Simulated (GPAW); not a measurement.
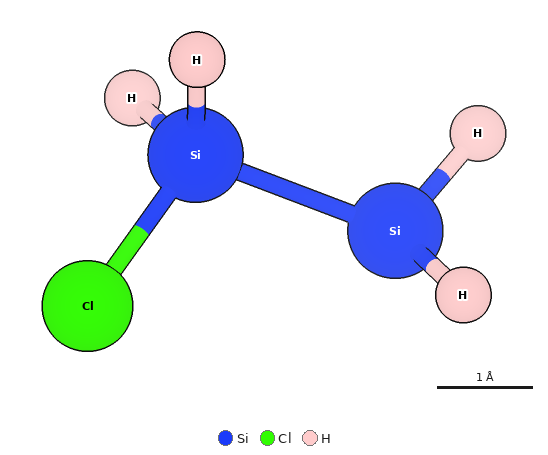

Figure 1. The structure (ball-and-stick view, seen at a tilt).

Si2H4Cl: spin states calculation

The run: spin states calculation of Si2H4Cl, multiplicity 2, SMILES [SiH2][SiH2]Cl. Method and program: RPBE/plane waves, UKS, scalar-relativistic datasets (GPAW 26.7.0).

The geometry comes from this level: PBE0-D4/def2-TZVP.

The input (run.py):
```python
import numpy as np
from ase import Atoms
from ase.units import Bohr
from gpaw import GPAW, PW

# Structure
positions_bohr = np.array(
              [[ -2.465337,   0.372465,  -0.926155],
               [  1.466994,  -0.146643,   0.958469],
               [  1.688848,  -3.788334,   2.327765],
               [ -2.964413,  -1.418050,  -3.033955],
               [ -2.987468,   3.019215,  -1.725509],
               [  1.748564,   1.627243,   3.112379],
               [  3.628652,   0.205602,  -0.799354]])
atoms = Atoms(["Si", "Si", "Cl", "H", "H", "H", "H"], positions=positions_bohr * Bohr)
atoms.center(vacuum=5.0)

energies = {}
for name, charge, unpaired in [("doublet", 0, 1), ("quartet", 0, 3)]:
    atoms.set_initial_magnetic_moments([unpaired / len(atoms)] * len(atoms))
    gpaw_calc = GPAW(mode=PW(600),
                     xc="RPBE",
                     occupations={"name": "fermi-dirac", "width": 0.0, "fixmagmom": unpaired > 0},
                     maxiter=120,
                     charge=charge,
                     symmetry="off",
                     txt="-")
    atoms.calc = gpaw_calc
    energies[name] = atoms.get_potential_energy()
    print(f'{name:10} {energies[name]:12.5f} eV')

lowest = min(energies, key=energies.get)
for name, e in energies.items():
    print(f'{name:10} {e - energies[lowest]:8.3f} eV above the lowest')
```

Run as:
```bash
python3 -u run.py | tee run.out
```

The program's output:
```
__  _  _
 | _ |_)|_||  |
 |__||  | ||/\| - 26.7.0

units:  Angstrom and eV
cores:  1
OpenMP: False

Versions:
  Python: 3.12.14
  ASE:    3.29.0
  Numpy:  2.5.5
  Scipy:  1.18.1
  Libxc:  7.0.0

        _gpaw.cpython-312-aarch64-linux-gnu.so

Input parameters:
  mode=PW(ecut=600.0),
  charge=0.0,
  maxiter=120,
  occupations=Occupations(name='fermi-dirac', width=0.0, fixmagmom=True),
  symmetry=Symmetry(point_group=False, time_reversal=False),
  xc=XC(name='RPBE')

Diagonalizing LCAO Hamiltonian
Converting LCAO to pw mode
         .--------------------------------.
        /|                                |
       / |                                |
      /  |                                |
     /   |                                |
    /    |                                |
   /     |                                |
  /      |                                |
 *       |                                |
 |       |              H                 |
 |       |                                |
 |       |             Si                 |
 |       |        Si  Cl  H               |
 |       |                                |
 |       |       H                        |
 |       |                                |
 |       .--------------------------------.
 |      /                                /
 |     /                                /
 |    /                                /
 |   /                                /
 |  /                                /
 | /                                /
 |/                                /
 *--------------------------------*

Atoms  # Å, Bohr magnetons
|   | symbol |        x |        y |        z |    initial magnetic moments |
|---|--------|----------|----------|----------|-----------------------------|
| 0 |     Si | 5.276300 | 7.201800 | 6.115400 | ( 0.0000,  0.0000,  0.1429) |
| 1 |     Si | 7.357200 | 6.927100 | 7.112700 | ( 0.0000,  0.0000,  0.1429) |
| 2 |     Cl | 7.474600 | 5.000000 | 7.837300 | ( 0.0000,  0.0000,  0.1429) |
| 3 |      H | 5.012200 | 6.254300 | 5.000000 | ( 0.0000,  0.0000,  0.1429) |
| 4 |      H | 5.000000 | 8.602400 | 5.692400 | ( 0.0000,  0.0000,  0.1429) |
| 5 |      H | 7.506200 | 7.865800 | 8.252500 | ( 0.0000,  0.0000,  0.1429) |
| 6 |      H | 8.501100 | 7.113500 | 6.182500 | ( 0.0000,  0.0000,  0.1429) |

Unit cell  # Å
| periodic |         x |         y |         z |   lengths |    angles |
|----------|-----------|-----------|-----------|-----------|-----------|
|       no | 13.501100 |  0.000000 |  0.000000 | 13.501100 | 90.000000 |
|       no |  0.000000 | 13.602400 |  0.000000 | 13.602400 | 90.000000 |
|       no |  0.000000 |  0.000000 | 13.252500 | 13.252500 | 90.000000 |

Number of symmetries: 1
Symmetry operations  # r_c * U_cc + t_c -> r_c
|   | kind |            matrix            |
|---|------|------------------------------|
| 0 |  E   |  1, 0, 0,  0, 1, 0,  0, 0, 1 |

BZ-sampling:
  Number of BZ points: 1
  Number of IBZ points: 1

  Monkhorst-Pack size: [1, 1, 1]
  Monkhorst-Pack shift: [0, 0, 0]

K-points  # in reciprocal-cell coordinates
|   |                                coordinates |     weight |
|---|--------------------------------------------|------------|
| 0 | (  0.00000000,   0.00000000,   0.00000000) | 1.00000000 |

Plane wave coefficients: 40600
Cutoff: 600.0 eV

Spin-components: 2 (collinear spins)
Bands:           16
Projectors:      27
Spin-degeneracy: 1
Datatype:        float64

  Storage: CPU
  Wave functions: 20_787_200 bytes (20_787_200 per core)
  Projectors: 18_838_400 bytes (18_838_400 per core)

Parallelization:
  kpt:    1
  domain: 1
  band:   1

Density:
  Valence electrons: 19.0
  Components: 2
  Grid points: [80 80 75]
  Charge: 0.0  # |e|

Potential:
  Grid points: [80 80 75]

species:
  Si:
    name:    Silicon
    Z:       14.0
    valence: 4
    core:    10
    charge:  0.0  # [|e|]
    file:    Si.RPBE.gz
    compensation charges:
      type: gauss
      rc: 0.33  # [Å]
      lmax: 2
    cutoffs:
      filter: 1.86  # [Å]
      core: 2.06  # [Å]
    projectors
    | kind |    occ | energy [eV] | rcut [Å] |
    |------|--------|-------------|----------|
    |   3s |  2.000 |     -10.793 |    1.058 |
    |   3p |  2.000 |      -4.075 |    1.058 |
    |    s |        |      16.418 |    1.058 |
    |    p |        |      23.136 |    1.058 |
    |    d |        |       0.000 |    1.058 |

    Using partial waves for Si as LCAO basis

  Cl:
    name:    Chlorine
    Z:       17.0
    valence: 7
    core:    10
    charge:  0.0  # [|e|]
    file:    Cl.RPBE.gz
    compensation charges:
      type: gauss
      rc: 0.25  # [Å]
      lmax: 2
    cutoffs:
      filter: 1.40  # [Å]
      core: 1.49  # [Å]
    projectors
    | kind |    occ | energy [eV] | rcut [Å] |
    |------|--------|-------------|----------|
    |   3s |  2.000 |     -20.687 |    0.794 |
    |   3p |  5.000 |      -8.572 |    0.794 |
    |    s |        |       6.524 |    0.794 |
    |    p |        |      18.639 |    0.794 |
    |    d |        |       0.000 |    0.794 |

    Using partial waves for Cl as LCAO basis

  H:
    name:    Hydrogen
    Z:       1.0
    valence: 1
    core:    0
    charge:  0.0  # [|e|]
    file:    H.RPBE.gz
    compensation charges:
      type: gauss
      rc: 0.15  # [Å]
      lmax: 2
    cutoffs:
      filter: 0.85  # [Å]
      core: 0.53  # [Å]
    projectors
    | kind |    occ | energy [eV] | rcut [Å] |
    |------|--------|-------------|----------|
    |   1s |  1.000 |      -6.572 |    0.476 |
    |    s |        |      20.639 |    0.476 |
    |    p |        |       0.000 |    0.476 |

    Using partial waves for H as LCAO basis

Reference energy: -28389.074022  # eV

eigensolver:
  PPCG
  Converge bands: occupied
  niter=2

density mixing:
  MSR1-Mixer
  Pratt-step length: 0.05
  Maximum mixing coefficient: 0.75
  Old densities: 10
  SVD Regularization: 0.005
  Good broyden scale: 1.0
  Trust region scale: 1.0
  Backstep threshold: 4.0
  History deletion threshold: 6.0
  Fourier metric: weight=20.0, sigma=0.015

occupation numbers:
  Fixed magnetic moment: 1.000
  # Zero width

poisson solver:
  ecut: 4800.0  # eV

xc functional:
  name: RPBE with 2 nearest neighbor stencil

Initialization done in: 3.505 s

convergence criteria:
- Maximum [total energy] change in last 3 cyles: 0.0005 eV / valence electron
- Maximum integral of absolute [dens]ity change: 0.0001 electrons / valence electron
- Maximum integral of absolute [eigenst]ate change: 4e-08 eV^2 / valence electron
maximum number of iterations: 120

SCF iterations
|iter     |     time |      energy | eigst |  dens |  magmom |
|---------|----------|-------------|-------|-------|---------|
|iter:   1| 00:00:05 |  -26.047359 | +0.30 |       |  +0.9970|
|iter:   2| 00:00:10 |  -25.989864 | -1.23 | -0.59 |  +0.9972|
|iter:   3| 00:00:14 |  -25.283686 | -1.06 | -0.61 |  +0.9992|
|iter:   4| 00:00:18 |  -25.234128 | -1.45 | -1.12 |  +0.9997|
|iter:   5| 00:00:23 |  -25.238354 | -2.70 | -1.51 |  +0.9999|
|iter:   6| 00:00:28 |  -25.244429 | -3.78 | -1.82 |  +1.0000|
|iter:   7| 00:00:32 |  -25.245825c| -4.30 | -2.21 |  +1.0000|
|iter:   8| 00:00:37 |  -25.245883c| -5.35 | -2.92 |  +1.0000|
|iter:   9| 00:00:41 |  -25.245897c| -6.09 | -3.27 |  +1.0000|
|iter:  10| 00:00:46 |  -25.245898c| -6.92 | -3.82 |  +1.0000|
|iter:  11| 00:00:50 |  -25.245898c| -7.82c| -4.23c|  +1.0000|

Converged in 11 steps
SCF loop duration: 47.238 s (4.294 s/step)
Energy contributions relative to reference atoms: (reference = -28389.074022)

Energy contributions:
  Kinetic:          31.411396
  Coulomb:         -32.654478
  Zero:              0.011956
  External:          0.000000
  Xc:              -24.014772
  Entropy:           0.000000
  Spinorbit:         0.000000
  ----------------------------
  Free energy:     -25.245898
  Extrapolated:    -25.245898

dipole moment: (-0.057484, 0.228513, -0.106194)  # |e|*Ang

Total magnetic moment: (0.000000, 0.000000, 1.000000)

Local magnetic moments
|        x |        y |         z |
|----------|----------|-----------|
| 0.000000 | 0.000000 |  0.289210 |  # Si   0
| 0.000000 | 0.000000 |  0.011600 |  # Si   1
| 0.000000 | 0.000000 | -0.001246 |  # Cl   2
| 0.000000 | 0.000000 |  0.000446 |  # H    3
| 0.000000 | 0.000000 | -0.000377 |  # H    4
| 0.000000 | 0.000000 | -0.000844 |  # H    5
| 0.000000 | 0.000000 |  0.011245 |  # H    6

Fermi levels: -2.382, -4.332
Eigenvalues  # (at kpt = [0.000, 0.000, 0.000])
| band index |      eig [eV] | occ [0-1] |      eig [eV] | occ [0-1] |
|------------|---------------|-----------|---------------|-----------|
|          0 |       -20.485 |     1.000 |       -20.486 |     1.000 |
|        ... |               |           |               |           |
|          2 |       -12.246 |     1.000 |       -11.945 |     1.000 |
|          3 |        -9.472 |     1.000 |        -9.448 |     1.000 |
|          4 |        -9.184 |     1.000 |        -9.121 |     1.000 |
|          5 |        -8.641 |     1.000 |        -8.539 |     1.000 |
|          6 |        -8.416 |     1.000 |        -8.337 |     1.000 |
|          7 |        -7.398 |     1.000 |        -7.378 |     1.000 |
|          8 |        -7.000 |     1.000 |        -6.872 |     1.000 |
|          9 |        -5.184 |     1.000 |        -3.480 |     0.000 |
|         10 |        -1.283 |     0.000 |        -1.169 |     0.000 |
|         11 |        -0.581 |     0.000 |        -0.428 |     0.000 |
|         12 |        -0.538 |     0.000 |        -0.326 |     0.000 |
|         13 |        -0.195 |     0.000 |         0.173 |     0.000 |
|         14 |         0.183 |     0.000 |         0.338 |     0.000 |
|         15 |         0.328 |     0.000 |         0.434 |     0.000 |

Gap: 2.198 eV
Transition (v -> c):
  (s=1, k=0, n=9, [0.00, 0.00, 0.00]) -> (s=0, k=0, n=10, [0.00, 0.00, 0.00])
No difference between direct/indirect transitions
vacuum-level: 0.280  # V
doublet       -25.24590 eV
  __  _  _
 | _ |_)|_||  |
 |__||  | ||/\| - 26.7.0

units:  Angstrom and eV
cores:  1
OpenMP: False

Versions:
  Python: 3.12.14
  ASE:    3.29.0
  Numpy:  2.5.5
  Scipy:  1.18.1
  Libxc:  7.0.0

        _gpaw.cpython-312-aarch64-linux-gnu.so

Input parameters:
  mode=PW(ecut=600.0),
  charge=0.0,
  maxiter=120,
  occupations=Occupations(name='fermi-dirac', width=0.0, fixmagmom=True),
  symmetry=Symmetry(point_group=False, time_reversal=False),
  xc=XC(name='RPBE')

Diagonalizing LCAO Hamiltonian
Converting LCAO to pw mode
         .--------------------------------.
        /|                                |
       / |                                |
      /  |                                |
     /   |                                |
    /    |                                |
   /     |                                |
  /      |                                |
 *       |                                |
 |       |              H                 |
 |       |                                |
 |       |             Si                 |
 |       |        Si  Cl  H               |
 |       |                                |
 |       |       H                        |
 |       |                                |
 |       .--------------------------------.
 |      /                                /
 |     /                                /
 |    /                                /
 |   /                                /
 |  /                                /
 | /                                /
 |/                                /
 *--------------------------------*

Atoms  # Å, Bohr magnetons
|   | symbol |        x |        y |        z |    initial magnetic moments |
|---|--------|----------|----------|----------|-----------------------------|
| 0 |     Si | 5.276300 | 7.201800 | 6.115400 | ( 0.0000,  0.0000,  0.4286) |
| 1 |     Si | 7.357200 | 6.927100 | 7.112700 | ( 0.0000,  0.0000,  0.4286) |
| 2 |     Cl | 7.474600 | 5.000000 | 7.837300 | ( 0.0000,  0.0000,  0.4286) |
| 3 |      H | 5.012200 | 6.254300 | 5.000000 | ( 0.0000,  0.0000,  0.4286) |
| 4 |      H | 5.000000 | 8.602400 | 5.692400 | ( 0.0000,  0.0000,  0.4286) |
| 5 |      H | 7.506200 | 7.865800 | 8.252500 | ( 0.0000,  0.0000,  0.4286) |
| 6 |      H | 8.501100 | 7.113500 | 6.182500 | ( 0.0000,  0.0000,  0.4286) |

Unit cell  # Å
| periodic |         x |         y |         z |   lengths |    angles |
|----------|-----------|-----------|-----------|-----------|-----------|
|       no | 13.501100 |  0.000000 |  0.000000 | 13.501100 | 90.000000 |
|       no |  0.000000 | 13.602400 |  0.000000 | 13.602400 | 90.000000 |
|       no |  0.000000 |  0.000000 | 13.252500 | 13.252500 | 90.000000 |

Number of symmetries: 1
Symmetry operations  # r_c * U_cc + t_c -> r_c
|   | kind |            matrix            |
|---|------|------------------------------|
| 0 |  E   |  1, 0, 0,  0, 1, 0,  0, 0, 1 |

BZ-sampling:
  Number of BZ points: 1
  Number of IBZ points: 1

  Monkhorst-Pack size: [1, 1, 1]
  Monkhorst-Pack shift: [0, 0, 0]

K-points  # in reciprocal-cell coordinates
|   |                                coordinates |     weight |
|---|--------------------------------------------|------------|
| 0 | (  0.00000000,   0.00000000,   0.00000000) | 1.00000000 |

Plane wave coefficients: 40600
Cutoff: 600.0 eV

Spin-components: 2 (collinear spins)
Bands:           16
Projectors:      27
Spin-degeneracy: 1
Datatype:        float64

  Storage: CPU
  Wave functions: 20_787_200 bytes (20_787_200 per core)
  Projectors: 18_838_400 bytes (18_838_400 per core)

Parallelization:
  kpt:    1
  domain: 1
  band:   1

Density:
  Valence electrons: 19.0
  Components: 2
  Grid points: [80 80 75]
  Charge: 0.0  # |e|

Potential:
  Grid points: [80 80 75]

species:
  Si:
    name:    Silicon
    Z:       14.0
    valence: 4
    core:    10
    charge:  0.0  # [|e|]
    file:    Si.RPBE.gz
    compensation charges:
      type: gauss
      rc: 0.33  # [Å]
      lmax: 2
    cutoffs:
      filter: 1.86  # [Å]
      core: 2.06  # [Å]
    projectors
    | kind |    occ | energy [eV] | rcut [Å] |
    |------|--------|-------------|----------|
    |   3s |  2.000 |     -10.793 |    1.058 |
    |   3p |  2.000 |      -4.075 |    1.058 |
    |    s |        |      16.418 |    1.058 |
    |    p |        |      23.136 |    1.058 |
    |    d |        |       0.000 |    1.058 |

    Using partial waves for Si as LCAO basis

  Cl:
    name:    Chlorine
    Z:       17.0
    valence: 7
    core:    10
    charge:  0.0  # [|e|]
    file:    Cl.RPBE.gz
    compensation charges:
      type: gauss
      rc: 0.25  # [Å]
      lmax: 2
    cutoffs:
      filter: 1.40  # [Å]
      core: 1.49  # [Å]
    projectors
    | kind |    occ | energy [eV] | rcut [Å] |
    |------|--------|-------------|----------|
    |   3s |  2.000 |     -20.687 |    0.794 |
    |   3p |  5.000 |      -8.572 |    0.794 |
    |    s |        |       6.524 |    0.794 |
    |    p |        |      18.639 |    0.794 |
    |    d |        |       0.000 |    0.794 |

    Using partial waves for Cl as LCAO basis

  H:
    name:    Hydrogen
    Z:       1.0
    valence: 1
    core:    0
    charge:  0.0  # [|e|]
    file:    H.RPBE.gz
    compensation charges:
      type: gauss
      rc: 0.15  # [Å]
      lmax: 2
    cutoffs:
      filter: 0.85  # [Å]
      core: 0.53  # [Å]
    projectors
    | kind |    occ | energy [eV] | rcut [Å] |
    |------|--------|-------------|----------|
    |   1s |  1.000 |      -6.572 |    0.476 |
    |    s |        |      20.639 |    0.476 |
    |    p |        |       0.000 |    0.476 |

    Using partial waves for H as LCAO basis

Reference energy: -28389.074022  # eV

eigensolver:
  PPCG
  Converge bands: occupied
  niter=2

density mixing:
  MSR1-Mixer
  Pratt-step length: 0.05
  Maximum mixing coefficient: 0.75
  Old densities: 10
  SVD Regularization: 0.005
  Good broyden scale: 1.0
  Trust region scale: 1.0
  Backstep threshold: 4.0
  History deletion threshold: 6.0
  Fourier metric: weight=20.0, sigma=0.015

occupation numbers:
  Fixed magnetic moment: 3.000
  # Zero width

poisson solver:
  ecut: 4800.0  # eV

xc functional:
  name: RPBE with 2 nearest neighbor stencil

Initialization done in: 3.357 s

convergence criteria:
- Maximum [total energy] change in last 3 cyles: 0.0005 eV / valence electron
- Maximum integral of absolute [dens]ity change: 0.0001 electrons / valence electron
- Maximum integral of absolute [eigenst]ate change: 4e-08 eV^2 / valence electron
maximum number of iterations: 120

SCF iterations
|iter     |     time |      energy | eigst |  dens |  magmom |
|---------|----------|-------------|-------|-------|---------|
|iter:   1| 00:00:56 |  -20.109129 | +0.34 |       |  +2.9910|
|iter:   2| 00:01:00 |  -20.098787 | -1.16 | -0.51 |  +2.9915|
|iter:   3| 00:01:05 |  -20.222421 | -1.13 | -0.54 |  +2.9969|
|iter:   4| 00:01:09 |  -20.032051 | -1.54 | -0.81 |  +2.9989|
|iter:   5| 00:01:13 |  -19.998150 | -2.08 | -1.16 |  +2.9994|
|iter:   6| 00:01:18 |  -20.017096 | -3.07 | -1.49 |  +2.9998|
|iter:   7| 00:01:23 |  -20.023265 | -3.60 | -1.80 |  +3.0000|
|iter:   8| 00:01:27 |  -20.024291c| -4.30 | -2.23 |  +3.0000|
|iter:   9| 00:01:32 |  -20.024402c| -5.10 | -2.70 |  +3.0000|
|iter:  10| 00:01:36 |  -20.024425c| -5.70 | -3.09 |  +3.0000|
|iter:  11| 00:01:41 |  -20.024428c| -6.52 | -3.55 |  +3.0000|
|iter:  12| 00:01:46 |  -20.024428c| -7.33 | -3.98 |  +3.0000|
|iter:  13| 00:01:50 |  -20.024428c| -7.81c| -4.33c|  +3.0000|

Converged in 13 steps
SCF loop duration: 55.799 s (4.292 s/step)
Energy contributions relative to reference atoms: (reference = -28389.074022)

Energy contributions:
  Kinetic:          30.966552
  Coulomb:         -28.317562
  Zero:              0.012658
  External:          0.000000
  Xc:              -22.686076
  Entropy:           0.000000
  Spinorbit:         0.000000
  ----------------------------
  Free energy:     -20.024428
  Extrapolated:    -20.024428

dipole moment: (-0.164298, 0.081001, -0.118924)  # |e|*Ang

Total magnetic moment: (0.000000, 0.000000, 3.000000)

Local magnetic moments
|        x |        y |        z |
|----------|----------|----------|
| 0.000000 | 0.000000 | 0.487154 |  # Si   0
| 0.000000 | 0.000000 | 0.250818 |  # Si   1
| 0.000000 | 0.000000 | 0.187635 |  # Cl   2
| 0.000000 | 0.000000 | 0.020598 |  # H    3
| 0.000000 | 0.000000 | 0.050698 |  # H    4
| 0.000000 | 0.000000 | 0.023743 |  # H    5
| 0.000000 | 0.000000 | 0.017953 |  # H    6

Fermi levels: -1.501, -7.175
Eigenvalues  # (at kpt = [0.000, 0.000, 0.000])
| band index |      eig [eV] | occ [0-1] |      eig [eV] | occ [0-1] |
|------------|---------------|-----------|---------------|-----------|
|          0 |       -21.123 |     1.000 |       -20.723 |     1.000 |
|        ... |               |           |               |           |
|          2 |       -12.677 |     1.000 |       -12.076 |     1.000 |
|          3 |        -9.930 |     1.000 |        -9.473 |     1.000 |
|          4 |        -9.491 |     1.000 |        -9.168 |     1.000 |
|          5 |        -9.320 |     1.000 |        -8.613 |     1.000 |
|          6 |        -9.015 |     1.000 |        -8.482 |     1.000 |
|          7 |        -7.944 |     1.000 |        -7.571 |     1.000 |
|          8 |        -7.794 |     1.000 |        -6.779 |     0.000 |
|          9 |        -5.647 |     1.000 |        -3.589 |     0.000 |
|         10 |        -1.974 |     1.000 |        -0.821 |     0.000 |
|         11 |        -1.028 |     0.000 |        -0.389 |     0.000 |
|         12 |        -0.784 |     0.000 |        -0.345 |     0.000 |
|         13 |        -0.555 |     0.000 |         0.243 |     0.000 |
|         14 |        -0.104 |     0.000 |         0.386 |     0.000 |
|         15 |         0.034 |     0.000 |         0.441 |     0.000 |

Gap: 0.946 eV
Transition (v -> c):
  (s=0, k=0, n=10, [0.00, 0.00, 0.00]) -> (s=0, k=0, n=11, [0.00, 0.00, 0.00])
No difference between direct/indirect transitions
vacuum-level: 0.287  # V
quartet       -20.02443 eV
doublet       0.000 eV above the lowest
quartet       5.221 eV above the lowest
```

Key numbers:

- outcome: converged
- hardware: 1 thread of Arm Neoverse V1, 24 GiB of memory available, shared host
- wall time: 1.8 min
- peak memory: 2.1 GiB
